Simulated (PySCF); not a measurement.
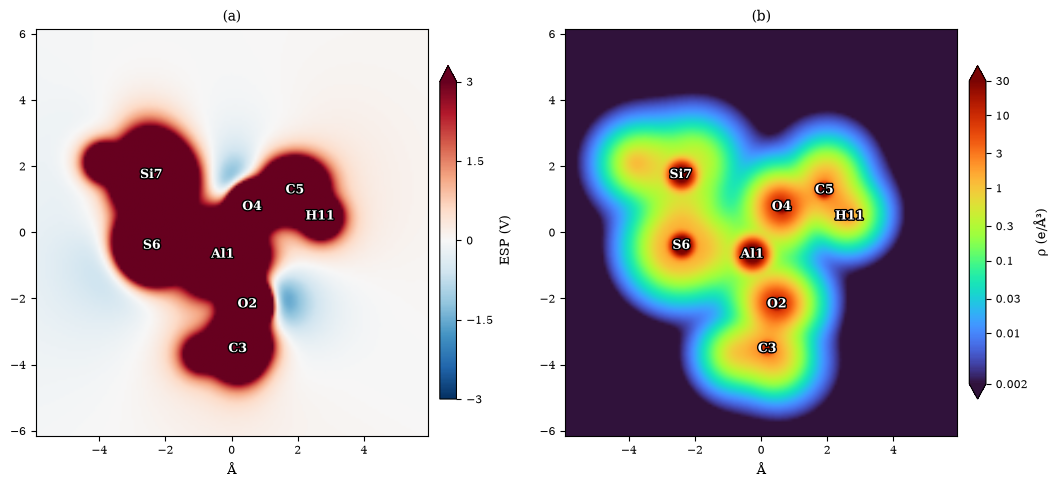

Figure. C2H9AlO2SSi ((OMe)2Al-S-SiH3). (a) molecular electrostatic potential; (b) electron density on the plane of atoms Al1, O4 and C5.

Geometry: PBE0-D3(BJ)/def2-SVP.

Theory: PySCF 2.14.0, CAM-B3LYP/def2-SVPD, SCF density, gas phase.

Input file:

```
{"job": {"kind": "uv", "xc": "CAM-B3LYP", "basis": "def2-SVPD", "ip": false, "nstates": 15}, "charge": 0, "multiplicity": 1}
Al     0.238144    -0.171936     0.363509
O      1.045955    -1.611187     0.688056
C      2.124367    -2.114580     1.402649
O     -0.955048    -0.053925    -0.817217
C     -1.658948    -0.793445    -1.757893
S      0.655464     1.679100     1.414757
Si    -0.591253     2.958964     0.205381
H      1.784882    -2.831323     2.171475
H      2.815070    -2.654266     0.730515
H      2.705489    -1.326370     1.915726
H     -1.310452    -1.839673    -1.825059
H     -2.734922    -0.812104    -1.510567
H     -1.557924    -0.339144    -2.758838
H     -0.214758     2.900340    -1.236301
H     -0.342622     4.339377     0.715864
H     -2.037792     2.636212     0.364364
```

Launched as:

```sh
OMP_NUM_THREADS=1 python probes_run.py task.json out
```

### Interpret the plot.

- Atoms in the plane: Al, O, C, S, Si and H.
- C–O (1.39 Å): the density is about 2.1 e/Å³ at the midpoint, with its minimum of 1.8 e/Å³ about 0.5 Å from C.
- Al–O (1.68 Å): ρ at the midpoint is about 0.85 e/Å³.
- Si–S (2.16 Å): the density is about 0.78 e/Å³ at the midpoint.
- Al–S (2.17 Å): ρ is about 0.69 e/Å³ halfway.
- C–H (1.10 Å): ρ at the midpoint is about 2 e/Å³.
- Outside the dense part of the molecule the potential is most negative (−1.5 V) near O2.

The TDDFT CAM-B3LYP/def2-SVPD run behind this (16 atoms in its input) took 82 s of wall time on one thread of Arm Neoverse V1, with a peak memory of 1.1 GiB. The host was shared, so the time is rough.
